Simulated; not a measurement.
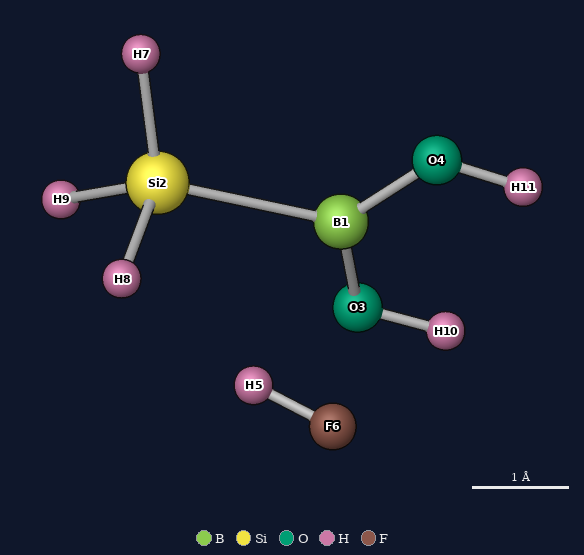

**Figure 1.** The input geometry (ball-and-stick view, seen at a tilt; atoms are numbered from 1 in the order of the input). Bond lengths as drawn: B–O 1.36 Å, B–Si 2.04 Å, F–H 0.93 Å, H–O 0.97 Å and H–Si 1.49 to 1.51 Å.

## Nudged elastic band of BSiH6O2F (part 1 of 2)

System: BSiH6O2F.
Method: RKS B3LYP/def2-SVP.

The run did not end well. It belongs to a series of runs on one base structure; here: band between the two ends.

## What the program printed
```
Engine: dft, aarch64-unknown-linux-gnu
Functional definition: B3LYP
  parameter a0 = 0.2
  parameter ax = 0.72
  parameter ac = 0.81
  exchange = (1 - a0 - ax)*slater_x + ax*b88_x + a0*exact_x
  correlation = (1 - ac)*vwn_rpa_c + ac*lyp_c
1090 factors; integrals over basis functions are off by at most 3.3e-4 eV
mean field evaluation 1: about -15449.7757 eV, gradient 6.7e1 eV
mean field evaluation 2: about -15441.3682 eV, gradient 9.8e1 eV
mean field evaluation 4: about -15457.3600 eV, gradient 2.4e0 eV
mean field evaluation 8: about -15457.3941 eV, gradient 1.0e-1 eV
mean field evaluation 16: about -15457.3941 eV, gradient 2.2e-5 eV
mean field -15457.39412599 eV, -568.0487567321 hartree, gradient 2.2e-5 eV, S^2 0.000000; 0 other end points of the search recorded, 0 dependent functions left out
the calculation of the forces begins
reference -15457.39437436 eV, -568.0487658596 hartree; 25, 25 occupied and 79, 79 virtual orbitals, 1090 factors
1085 factors; integrals over basis functions are off by at most 9.0e-4 eV
mean field -15459.41565024 eV, -568.1230463779 hartree, gradient 2.6e-5 eV, S^2 0.000000; 0 other end points of the search recorded, 0 dependent functions left out
[... from here on the field's lines of each further geometry are left out, up to the last ...]
NEB iter   1: max|band force component| = 2.364e1 eV/Å  barrier→ = 3.4358 eV  barrier← = 5.4573 eV  Δτ_max = 0.2000 Å  (180 SCF iters)
NEB iter   2: max|band force component| = 6.177e0 eV/Å  barrier→ = 1.3114 eV  barrier← = 3.3329 eV  Δτ_max = 0.2000 Å  (153 SCF iters)
NEB iter   3: max|band force component| = 3.784e0 eV/Å  barrier→ = 1.0215 eV  barrier← = 3.0431 eV  Δτ_max = 0.2000 Å  (145 SCF iters)
NEB iter   4: max|band force component| = 3.735e0 eV/Å  barrier→ = 1.3720 eV  barrier← = 3.3936 eV  Δτ_max = 0.1990 Å  (151 SCF iters)
NEB iter   5: max|band force component| = 1.066e0 eV/Å  barrier→ = 1.2983 eV  barrier← = 3.3198 eV  Δτ_max = 0.1319 Å  (147 SCF iters)
NEB iter   6: max|band force component| = 6.584e-1 eV/Å  barrier→ = 1.1650 eV  barrier← = 3.1865 eV  Δτ_max = 0.2000 Å  (141 SCF iters)
NEB iter   7: max|band force component| = 1.962e0 eV/Å  barrier→ = 0.8188 eV  barrier← = 2.8403 eV  Δτ_max = 0.1014 Å  (144 SCF iters)
NEB iter   8: max|band force component| = 5.868e-1 eV/Å  barrier→ = 0.5971 eV  barrier← = 2.6186 eV  Δτ_max = 0.2000 Å  (145 SCF iters)
NEB iter   9: max|band force component| = 1.332e0 eV/Å  barrier→ = 0.3570 eV  barrier← = 2.3786 eV  Δτ_max = 0.1021 Å  (144 SCF iters)
NEB iter  10: max|band force component| = 5.208e-1 eV/Å  barrier→ = 0.2599 eV  barrier← = 2.2814 eV  Δτ_max = 0.1611 Å  (142 SCF iters)
NEB iter  11: max|band force component| = 5.520e-1 eV/Å  barrier→ = 0.2343 eV  barrier← = 2.2558 eV  Δτ_max = 0.0844 Å  (141 SCF iters)
NEB iter  12: max|band force component| = 3.435e-1 eV/Å  barrier→ = 0.2141 eV  barrier← = 2.2356 eV  CI = image 2  Δτ_max = 0.0825 Å  (145 SCF iters)
NEB iter  13: max|band force component| = 6.808e-1 eV/Å  barrier→ = 0.2619 eV  barrier← = 2.2835 eV  CI = image 2  Δτ_max = 0.0829 Å  (144 SCF iters)
NEB iter  14: max|band force component| = 8.384e-1 eV/Å  barrier→ = 0.2991 eV  barrier← = 2.3206 eV  CI = image 2  Δτ_max = 0.1640 Å  (146 SCF iters)
NEB iter  15: max|band force component| = 1.157e0 eV/Å  barrier→ = 0.3702 eV  barrier← = 2.3917 eV  CI = image 2  Δτ_max = 0.2000 Å  (142 SCF iters)
NEB iter  16: max|band force component| = 1.741e0 eV/Å  barrier→ = 0.5653 eV  barrier← = 2.5868 eV  CI = image 2  Δτ_max = 0.2000 Å  (142 SCF iters)
NEB iter  17: max|band force component| = 2.588e0 eV/Å  barrier→ = 0.9487 eV  barrier← = 2.9702 eV  CI = image 2  Δτ_max = 0.2000 Å  (150 SCF iters)
NEB iter  18: max|band force component| = 1.899e0 eV/Å  barrier→ = 1.1890 eV  barrier← = 3.2106 eV  CI = image 2  Δτ_max = 0.2000 Å  (140 SCF iters)
NEB iter  19: max|band force component| = 1.262e0 eV/Å  barrier→ = 1.2474 eV  barrier← = 3.2690 eV  CI = image 2  Δτ_max = 0.2000 Å  (142 SCF iters)
NEB iter  20: max|band force component| = 9.098e-1 eV/Å  barrier→ = 1.3309 eV  barrier← = 3.3525 eV  CI = image 2  Δτ_max = 0.1961 Å  (140 SCF iters)
NEB iter  21: max|band force component| = 6.218e-1 eV/Å  barrier→ = 1.2748 eV  barrier← = 3.2963 eV  CI = image 2  Δτ_max = 0.1980 Å  (145 SCF iters)
NEB iter  22: max|band force component| = 2.440e-1 eV/Å  barrier→ = 1.2792 eV  barrier← = 3.3007 eV  CI = image 2  Δτ_max = 0.1941 Å  (144 SCF iters)
NEB iter  23: max|band force component| = 1.901e-1 eV/Å  barrier→ = 1.2732 eV  barrier← = 3.2947 eV  CI = image 2  Δτ_max = 0.1166 Å  (145 SCF iters)
NEB iter  24: max|band force component| = 1.672e-1 eV/Å  barrier→ = 1.2595 eV  barrier← = 3.2810 eV  CI = image 2  Δτ_max = 0.0586 Å  (146 SCF iters)
NEB iter  25: max|band force component| = 1.534e-1 eV/Å  barrier→ = 1.2552 eV  barrier← = 3.2767 eV  CI = image 2  Δτ_max = 0.0588 Å  (140 SCF iters)
NEB iter  26: max|band force component| = 1.349e-1 eV/Å  barrier→ = 1.2494 eV  barrier← = 3.2709 eV  CI = image 2  Δτ_max = 0.0590 Å  (148 SCF iters)
NEB iter  27: max|band force component| = 1.159e-1 eV/Å  barrier→ = 1.2443 eV  barrier← = 3.2658 eV  CI = image 2  Δτ_max = 0.0586 Å  (143 SCF iters)
NEB iter  28: max|band force component| = 8.704e-2 eV/Å  barrier→ = 1.2394 eV  barrier← = 3.2609 eV  CI = image 2  Δτ_max = 0.0587 Å  (143 SCF iters)
NEB iter  29: max|band force component| = 7.119e-2 eV/Å  barrier→ = 1.2350 eV  barrier← = 3.2566 eV  CI = image 2  Δτ_max = 0.0586 Å  (144 SCF iters)
NEB iter  30: max|band force component| = 5.859e-2 eV/Å  barrier→ = 1.2310 eV  barrier← = 3.2525 eV  CI = image 2  Δτ_max = 0.0585 Å  (143 SCF iters)
NEB iter  31: max|band force component| = 5.963e-2 eV/Å  barrier→ = 1.2275 eV  barrier← = 3.2491 eV  CI = image 2  Δτ_max = 0.0585 Å  (145 SCF iters)
NEB iter  32: max|band force component| = 6.027e-2 eV/Å  barrier→ = 1.2245 eV  barrier← = 3.2460 eV  CI = image 2  Δτ_max = 0.0585 Å  (143 SCF iters)
NEB iter  33: max|band force component| = 6.346e-2 eV/Å  barrier→ = 1.2220 eV  barrier← = 3.2435 eV  CI = image 2  Δτ_max = 0.0585 Å  (145 SCF iters)
NEB iter  34: max|band force component| = 6.052e-2 eV/Å  barrier→ = 1.2200 eV  barrier← = 3.2415 eV  CI = image 2  Δτ_max = 0.1171 Å  (144 SCF iters)
NEB iter  35: max|band force component| = 1.057e-1 eV/Å  barrier→ = 1.2186 eV  barrier← = 3.2402 eV  CI = image 2  Δτ_max = 0.1121 Å  (142 SCF iters)
NEB iter  36: max|band force component| = 1.246e-1 eV/Å  barrier→ = 1.2179 eV  barrier← = 3.2394 eV  CI = image 2  Δτ_max = 0.1195 Å  (147 SCF iters)
NEB iter  37: max|band force component| = 1.826e-1 eV/Å  barrier→ = 1.2174 eV  barrier← = 3.2389 eV  CI = image 2  Δτ_max = 0.0594 Å  (148 SCF iters)
NEB iter  38: max|band force component| = 3.547e-1 eV/Å  barrier→ = 1.2171 eV  barrier← = 3.2386 eV  CI = image 2  Δτ_max = 0.0295 Å  (146 SCF iters)
NEB iter  39: max|band force component| = 1.673e-1 eV/Å  barrier→ = 1.2168 eV  barrier← = 3.2383 eV  CI = image 2  Δτ_max = 0.0594 Å  (134 SCF iters)
NEB iter  40: max|band force component| = 1.199e-1 eV/Å  barrier→ = 1.2166 eV  barrier← = 3.2381 eV  CI = image 2  Δτ_max = 0.0593 Å  (125 SCF iters)
NEB iter  41: max|band force component| = 6.580e-2 eV/Å  barrier→ = 1.2163 eV  barrier← = 3.2379 eV  CI = image 2  Δτ_max = 0.1177 Å  (125 SCF iters)
NEB iter  42: max|band force component| = 6.799e-2 eV/Å  barrier→ = 1.2161 eV  barrier← = 3.2376 eV  CI = image 2  Δτ_max = 0.0584 Å  (132 SCF iters)
NEB iter  43: max|band force component| = 9.371e-2 eV/Å  barrier→ = 1.2159 eV  barrier← = 3.2374 eV  CI = image 2  Δτ_max = 0.0292 Å  (131 SCF iters)
NEB iter  44: max|band force component| = 4.886e-2 eV/Å  barrier→ = 1.2160 eV  barrier← = 3.2375 eV  CI = image 2  Δτ_max = 0.0292 Å  (131 SCF iters)
NEB iter  45: max|band force component| = 3.363e-2 eV/Å  barrier→ = 1.2156 eV  barrier← = 3.2372 eV  CI = image 2  Δτ_max = 0.0584 Å  (124 SCF iters)
NEB iter  46: max|band force component| = 4.302e-2 eV/Å  barrier→ = 1.2156 eV  barrier← = 3.2371 eV  CI = image 2  Δτ_max = 0.0584 Å  (111 SCF iters)
NEB iter  47: max|band force component| = 6.720e-2 eV/Å  barrier→ = 1.2156 eV  barrier← = 3.2371 eV  CI = image 2  Δτ_max = 0.0292 Å  (117 SCF iters)
NEB iter  48: max|band force component| = 5.407e-2 eV/Å  barrier→ = 1.2156 eV  barrier← = 3.2371 eV  CI = image 2  Δτ_max = 0.0292 Å  (109 SCF iters)
NEB iter  49: max|band force component| = 4.656e-2 eV/Å  barrier→ = 1.2156 eV  barrier← = 3.2371 eV  CI = image 2  Δτ_max = 0.0292 Å  (106 SCF iters)
NEB iter  50: max|band force component| = 4.869e-2 eV/Å  barrier→ = 1.2155 eV  barrier← = 3.2371 eV  CI = image 2  Δτ_max = 0.0583 Å  (106 SCF iters)
NEB iter  51: max|band force component| = 4.766e-2 eV/Å  barrier→ = 1.2155 eV  barrier← = 3.2371 eV  CI = image 2  Δτ_max = 0.1161 Å  (104 SCF iters)
NEB iter  52: max|band force component| = 4.748e-2 eV/Å  barrier→ = 1.2155 eV  barrier← = 3.2371 eV  CI = image 2  Δτ_max = 0.0583 Å  (103 SCF iters)
NEB iter  53: max|band force component| = 5.232e-2 eV/Å  barrier→ = 1.2155 eV  barrier← = 3.2371 eV  CI = image 2  Δτ_max = 0.0292 Å  (105 SCF iters)
NEB iter  54: max|band force component| = 4.834e-2 eV/Å  barrier→ = 1.2155 eV  barrier← = 3.2371 eV  CI = image 2  Δτ_max = 0.0292 Å  (104 SCF iters)
NEB iter  55: max|band force component| = 3.896e-2 eV/Å  barrier→ = 1.2155 eV  barrier← = 3.2371 eV  CI = image 2  Δτ_max = 0.0292 Å  (104 SCF iters)
NEB iter  56: max|band force component| = 3.305e-2 eV/Å  barrier→ = 1.2155 eV  barrier← = 3.2371 eV  CI = image 2  Δτ_max = 0.0462 Å  (102 SCF iters)
NEB iter  57: max|band force component| = 3.256e-2 eV/Å  barrier→ = 1.2155 eV  barrier← = 3.2371 eV  CI = image 2  Δτ_max = 0.0587 Å  (103 SCF iters)
NEB iter  58: max|band force component| = 3.645e-2 eV/Å  barrier→ = 1.2155 eV  barrier← = 3.2371 eV  CI = image 2  Δτ_max = 0.0292 Å  (102 SCF iters)
NEB iter  59: max|band force component| = 3.772e-2 eV/Å  barrier→ = 1.2155 eV  barrier← = 3.2371 eV  CI = image 2  Δτ_max = 0.0146 Å  (102 SCF iters)
the calculation of the forces begins
reference -15459.37037292 eV, -568.1213824673 hartree; 25, 25 occupied and 79, 79 virtual orbitals, 1091 factors
these checks for a lower state are left out or cut short: starts, cluster_reference, orbital_swaps, neighbouring_geometries, increment
1086 factors; integrals over basis functions are off by at most 9.3e-4 eV
mean field -15459.40656584 eV, -568.1227125323 hartree, gradient 1.6e-5 eV, S^2 0.000000; 0 other end points of the search recorded, 0 dependent functions left out
the calculation of the forces begins
reference -15459.40683183 eV, -568.1227223073 hartree; 25, 25 occupied and 79, 79 virtual orbitals, 1086 factors
NEB iter  60: max|band force component| = 3.096e-2 eV/Å  barrier→ = 1.2155 eV  barrier← = 3.2371 eV  CI = image 2  Δτ_max = 0.0146 Å  (103 SCF iters)
```

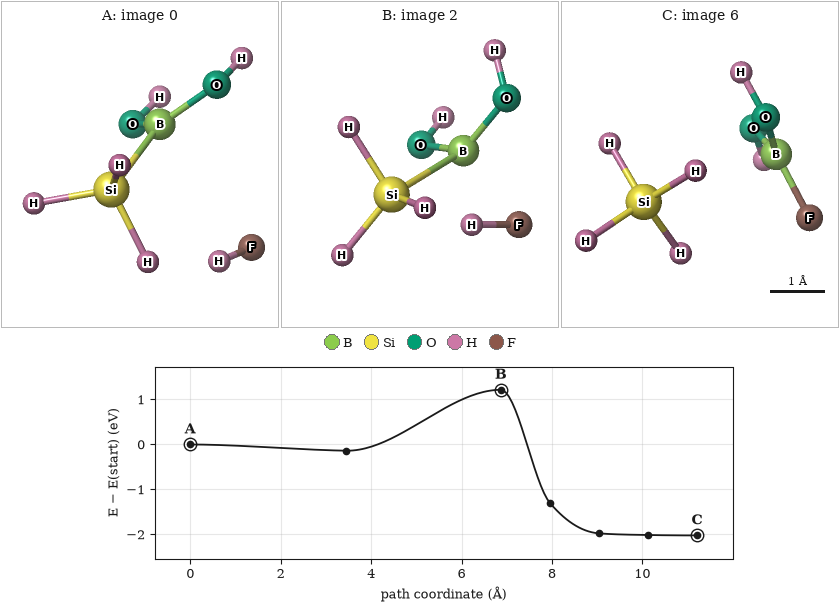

**Figure 2.** Images of the last band (counted from 0; ball-and-stick, seen at a tilt) above the energy along the path; the line is a cubic interpolation that uses the forces. The highest image is number 2, 1.216 eV above the start and 3.237 eV above the end (the climbing image); the end lies 2.022 eV below the start. The path is 11.21 Å long. The band had not converged after 60 iterations.

Time and hardware: the B3LYP/def2-SVP path search behind this (11 atoms in its input) lasted 12 min of wall time on 2 threads of Arm Neoverse V1, with a peak memory of 0.23 GiB. Command: `dft run input.yaml --threads 2 --pin off --max-ram 3072MiB --backend cpu --events-out ev --progress --plain --runs-dir out`. The host was shared with other jobs. The program was a development build.
